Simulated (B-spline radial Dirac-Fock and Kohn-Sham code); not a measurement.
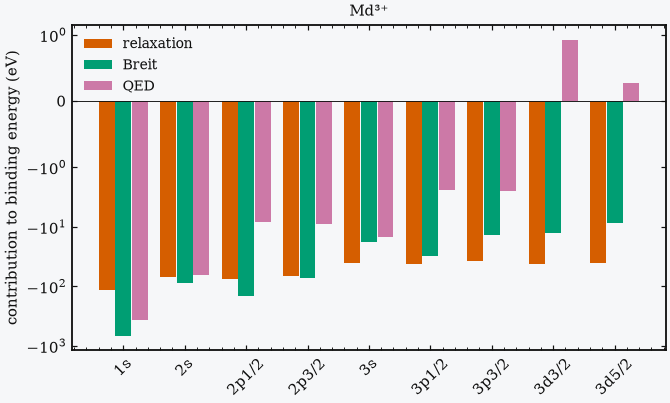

Bars give the relaxation, Breit and QED contributions (eV) to the binding energies of the deepest subshells, counted from the Koopmans value, on an axis that is logarithmic beyond ±1 eV. The figure is for Md³⁺ ([Rn] 5f10 6d2), which is not the ground configuration. Computed with a radial B-spline solver: Dirac–Fock ΔSCF (average of configuration, Fermi nucleus, Breit and QED terms, no correlation). Open shells are averaged over j.

### For which subshell is the relaxation energy largest in size?

1s, −115 eV.

### Which correction is largest for 1s?

Breit, −669 eV.

### How does the QED term of 2p1/2 compare with that of 1s?

−8.2 eV against −359 eV; the QED terms are weighted to the region near the nucleus, where s electrons have the most density.
